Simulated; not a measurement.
Geometry relaxation, with input and output: C₂H₅AlO (part 2 of 2)

Continued. System: C₂H₅AlO. Method: RKS PBE-D4/def2-SVP.

Geometry of the input (Å):
```
C  -0.6274  0.8006  1.4955
C  -0.8339  0.1609  0.3415
Al 0.6883  -0.3724  -0.7181
O  0.4176  -1.1847  -2.1840
H  -1.2304  0.0241  1.3150
H  0.3752  1.0289  1.8541
H  -1.8673  -0.0290  0.0545
H  2.1637  -0.0570  -0.2276
H  1.1210  -1.4782  -2.7599
```

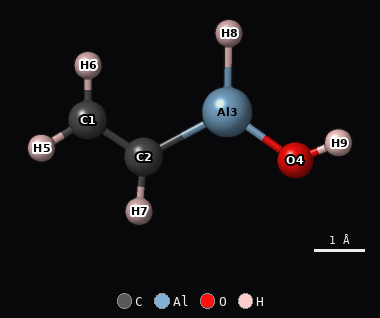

Figure 1. The geometry at step 7 of the log (ball-and-stick view, seen at a tilt; atoms are numbered from 1 in the order of the input).

```
mean field -10785.75713776 eV, -396.3692639638 hartree, gradient 1.0e-5 eV, S^2 0.000000; 1 other end points of the search recorded, 0 dependent functions left out
the calculation of the forces begins
reference -10785.75717490 eV, -396.3692653289 hartree; 19, 19 occupied and 66, 66 virtual orbitals, 942 factors
Total energy: -10785.89982430 eV, -396.3745075975 hartree
Atom 0 at    -0.678505     0.552113     1.469025 Å, force    -0.009696    -0.000239     0.012193 eV/Å
Atom 1 at    -0.809258    -0.008887     0.244729 Å, force    -0.023408    -0.015182    -0.015717 eV/Å
Atom 2 at     0.761254    -0.401969    -0.830787 Å, force     0.024743     0.007197    -0.010471 eV/Å
Atom 3 at     0.521276    -1.177070    -2.350488 Å, force    -0.001928    -0.004199    -0.009297 eV/Å
Atom 4 at    -1.542126     0.787686     2.119760 Å, force     0.005336    -0.000565    -0.008903 eV/Å
Atom 5 at     0.310830     0.807442     1.894208 Å, force    -0.000191     0.002877    -0.007191 eV/Å
Atom 6 at    -1.835863    -0.234813    -0.103931 Å, force     0.004332     0.008527     0.021468 eV/Å
Atom 7 at     2.230545    -0.019552    -0.323532 Å, force     0.008891    -0.002433     0.009527 eV/Å
Atom 8 at     1.248668    -1.411695    -2.947794 Å, force    -0.008079     0.004018     0.008392 eV/Å
Dipole moment:     0.124539     0.000703    -0.014060 e Å
```

Trajectory as extended XYZ (Å, eV, eV/Å), 12 frames, from step=1 to step=12
```
9
Properties=species:S:1:pos:R:3:forces:R:3 step=1 energy=-10780.90359
C    -0.6274    0.8006    1.4955    3.1618   6.0181   2.6179
C    -0.8339    0.1609    0.3415    3.5036   0.6935  -8.4516
Al    0.6883   -0.3724   -0.7181    0.3536   0.1862  -0.2194
O     0.4176   -1.1847   -2.1840   -0.5869  -0.1580  -0.1045
H    -1.2304    0.0241    1.3150   -6.8453  -5.8287   6.9380
H     0.3752    1.0289    1.8541    0.5603  -0.3175   0.0554
H    -1.8673   -0.0290    0.0545   -0.8206  -0.3704  -0.4843
H     2.1637   -0.0570   -0.2276    0.1239   0.0695   0.1881
H     1.1210   -1.4782   -2.7599    0.5495  -0.2926  -0.5396
9
Properties=species:S:1:pos:R:3:forces:R:3 step=2 energy=-10782.28747
C    -0.6062    0.8279    1.5390    0.5037   1.0128  -0.3351
C    -0.8387    0.1930    0.3290    2.4155   1.1433  -3.8774
Al    0.6835   -0.3117   -0.7952    0.1889  -0.0500  -0.0584
O     0.4418   -1.2484   -2.2115   -0.1204  -0.0435  -0.0837
H    -1.3233    0.0183    1.4121   -2.9618  -1.8548   4.5862
H     0.4275    0.9582    1.9019    0.0557  -0.2026  -0.0690
H    -1.8832   -0.0081    0.0145   -0.2113   0.0028  -0.0626
H     2.1459    0.0125   -0.2323    0.0175   0.0763   0.0087
H     1.1596   -1.5483   -2.7862    0.1122  -0.0844  -0.1088
9
Properties=species:S:1:pos:R:3:forces:R:3 step=3 energy=-10783.24690
C    -0.6069    0.8352    1.5402   -1.1896  -2.0965  -1.7306
C    -0.8254    0.2182    0.2976    1.6840   1.1838  -1.8226
Al    0.7053   -0.3057   -0.8312   -0.0089   0.0487  -0.0694
O     0.4574   -1.2721   -2.2410    0.1248   0.0366   0.0166
H    -1.4201    0.0266    1.5809   -0.4548   0.8245   3.2824
H     0.4368    0.9118    1.9016   -0.1790  -0.0011   0.1709
H    -1.8751    0.0105   -0.0207    0.0971   0.0008   0.1545
H     2.1558    0.0549   -0.2440    0.0067  -0.0061  -0.0774
H     1.1792   -1.5861   -2.8123   -0.0802   0.0092   0.0757
9
Properties=species:S:1:pos:R:3:forces:R:3 step=4 energy=-10784.12039
C    -0.6176    0.7999    1.5166   -1.5985  -3.5161  -2.0987
C    -0.8049    0.2583    0.2323    1.0393   1.1439  -0.5647
Al    0.7287   -0.2935   -0.8633   -0.1079   0.2309  -0.0669
O     0.4661   -1.2838   -2.2573    0.1931   0.0834   0.0505
H    -1.4827    0.0585    1.7584    0.6972   1.9600   2.3349
H     0.4223    0.8833    1.9067   -0.4884   0.1742   0.2622
H    -1.8597    0.0073   -0.0438    0.3221  -0.0312   0.0935
H     2.1671    0.0704   -0.2531    0.0570  -0.0582  -0.1271
H     1.1876   -1.6072   -2.8253   -0.1141   0.0132   0.1163
9
Properties=species:S:1:pos:R:3:forces:R:3 step=5 energy=-10784.95133
C    -0.6311    0.7183    1.4818   -1.3259  -3.3209  -1.6789
C    -0.7822    0.3001    0.1533    0.1099   0.7393   0.9050
Al    0.7501   -0.2743   -0.8942   -0.0884   0.3106  -0.0392
O     0.4730   -1.2880   -2.2660    0.1528   0.1129   0.0479
H    -1.5249    0.1159    1.9421    1.3444   2.0650   0.8620
H     0.3896    0.8666    1.9177   -0.6808   0.1946   0.1629
H    -1.8379    0.0010   -0.0675    0.4284  -0.0120  -0.1847
H     2.1790    0.0773   -0.2680    0.1192  -0.0670  -0.1482
H     1.1913   -1.6236   -2.8280   -0.0595  -0.0225   0.0734
9
Properties=species:S:1:pos:R:3:forces:R:3 step=6 energy=-10785.57334
C    -0.6166    0.5803    1.4735   -1.2132  -1.3969  -1.1724
C    -0.7866    0.2893    0.1348    0.1411   0.0878   0.9617
Al    0.7428   -0.2201   -0.9189    0.1431   0.0605  -0.0121
O     0.4824   -1.2549   -2.2736    0.1637   0.0091  -0.0947
H    -1.5519    0.2839    2.0470    1.0830   0.9448   0.3981
H     0.3707    0.8008    1.9398   -0.4575   0.0549   0.0307
H    -1.8169   -0.0360   -0.1250    0.1277   0.1410  -0.1033
H     2.1827    0.1111   -0.3156    0.1441   0.0138  -0.1216
H     1.2003   -1.6612   -2.7908   -0.1320   0.0850   0.1135
9
Properties=species:S:1:pos:R:3:forces:R:3 step=7 energy=-10785.79554
C    -0.6305    0.5456    1.4583   -0.8528  -0.6640  -0.4890
C    -0.8163    0.1837    0.1568    0.0823   0.0252   0.3855
Al    0.7425   -0.2642   -0.8766    0.1521   0.0222  -0.1002
O     0.4998   -1.2022   -2.2979    0.1214  -0.0810  -0.1325
H    -1.5226    0.4642    2.1284    0.5671   0.4619   0.1494
H     0.3667    0.7864    1.8749   -0.1701   0.0365   0.0885
H    -1.8421   -0.0987   -0.1598    0.0765   0.1077   0.0998
H     2.1895    0.0781   -0.2971    0.1026   0.0236  -0.0492
H     1.2198   -1.5996   -2.8157   -0.0790   0.0679   0.0478
9
Properties=species:S:1:pos:R:3:forces:R:3 step=8 energy=-10785.85820
C    -0.6633    0.5460    1.4608   -0.4861  -0.3180  -0.0341
C    -0.8132    0.1026    0.1872   -0.0595  -0.1434   0.2804
Al    0.7621   -0.2917   -0.8700   -0.0114  -0.1425  -0.0293
O     0.5160   -1.1754   -2.3288    0.0306   0.0086   0.0158
H    -1.5482    0.6621    2.1418    0.5459   0.0460  -0.1695
H     0.3436    0.7178    1.8815   -0.0580   0.2634   0.1363
H    -1.8391   -0.1785   -0.1193   -0.0112   0.2070  -0.1354
H     2.2198    0.0661   -0.3179    0.0326   0.0342  -0.0411
H     1.2291   -1.5557   -2.8642    0.0172   0.0446  -0.0232
9
Properties=species:S:1:pos:R:3:forces:R:3 step=9 energy=-10785.85443 accepted=F
C    -0.6798    0.5000    1.4887   -0.0805   0.6806   0.1185
C    -0.8110   -0.0186    0.2402   -0.3188   0.1742   0.1945
Al    0.7688   -0.3964   -0.8348   -0.0459  -0.0389  -0.1765
O     0.5339   -1.1659   -2.3662    0.1266  -0.0119   0.0781
H    -1.5507    0.7679    2.1585    0.5289  -0.2741  -0.4609
H     0.3162    0.8424    1.8692   -0.3145  -0.3984   0.0376
H    -1.8552   -0.1764   -0.1159    0.2449  -0.2077   0.0726
H     2.2318    0.0039   -0.3174   -0.0190  -0.0279   0.0030
H     1.2528   -1.4636   -2.9511   -0.1216   0.1042   0.1330
9
Properties=species:S:1:pos:R:3:forces:R:3 step=10 energy=-10785.89058
C    -0.6718    0.5421    1.4668   -0.1839  -0.1124   0.0371
C    -0.8134    0.0512    0.2126   -0.0554  -0.0430   0.0845
Al    0.7609   -0.3378   -0.8527    0.0281  -0.0820  -0.0359
O     0.5226   -1.1778   -2.3383    0.0023   0.0058   0.0204
H    -1.5400    0.7107    2.1446    0.2522   0.0206  -0.1132
H     0.3287    0.7624    1.8857   -0.0600   0.0927   0.0574
H    -1.8399   -0.1895   -0.1242   -0.0089   0.0675  -0.0261
H     2.2223    0.0371   -0.3178    0.0134   0.0139  -0.0234
H     1.2375   -1.5050   -2.9056    0.0123   0.0370  -0.0008
9
Properties=species:S:1:pos:R:3:forces:R:3 step=11 energy=-10785.89563
C    -0.6772    0.5467    1.4706    0.0128  -0.0219  -0.0880
C    -0.8104   -0.0064    0.2408    0.0484   0.0297   0.0222
Al    0.7646   -0.3994   -0.8466   -0.1232   0.1768   0.3941
O     0.5187   -1.1791   -2.3496   -0.0683  -0.1156  -0.2188
H    -1.5412    0.7789    2.1189   -0.0475   0.0079   0.0263
H     0.3081    0.8048    1.9040    0.0157  -0.0264  -0.0411
H    -1.8445   -0.2199   -0.0996    0.0796  -0.0109   0.0040
H     2.2316   -0.0151   -0.3388    0.0284   0.0013   0.0035
H     1.2571   -1.4172   -2.9285    0.0542  -0.0408  -0.1022
9
Properties=species:S:1:pos:R:3:forces:R:3 step=12 energy=-10785.89979
C    -0.6785    0.5521    1.4690   -0.0097  -0.0002   0.0122
C    -0.8093   -0.0089    0.2447   -0.0234  -0.0152  -0.0157
Al    0.7613   -0.4020   -0.8308    0.0247   0.0072  -0.0105
O     0.5213   -1.1771   -2.3505   -0.0019  -0.0042  -0.0093
H    -1.5421    0.7877    2.1198    0.0053  -0.0006  -0.0089
H     0.3108    0.8074    1.8942   -0.0002   0.0029  -0.0072
H    -1.8359   -0.2348   -0.1039    0.0043   0.0085   0.0215
H     2.2305   -0.0196   -0.3235    0.0089  -0.0024   0.0095
H     1.2487   -1.4117   -2.9478   -0.0081   0.0040   0.0084
```

Key numbers

| quantity | value |
| --- | --- |
| outcome | converged |
| total energy | −10785.8998 eV |
| mean-field energy | −10785.7572 eV |
| dispersion energy | −0.1426 eV |
| SCF solution under orbital rotations | stable |
| largest force (length of the vector) at the end | 0.032 eV/Å |
| dipole moment | 0.60 D |
| hardware | 2 threads of Arm Neoverse V1, 23 GiB of memory available, shared host |
| wall time | 18 s (CPU time 34 s) |
| peak memory | 0.12 GiB |
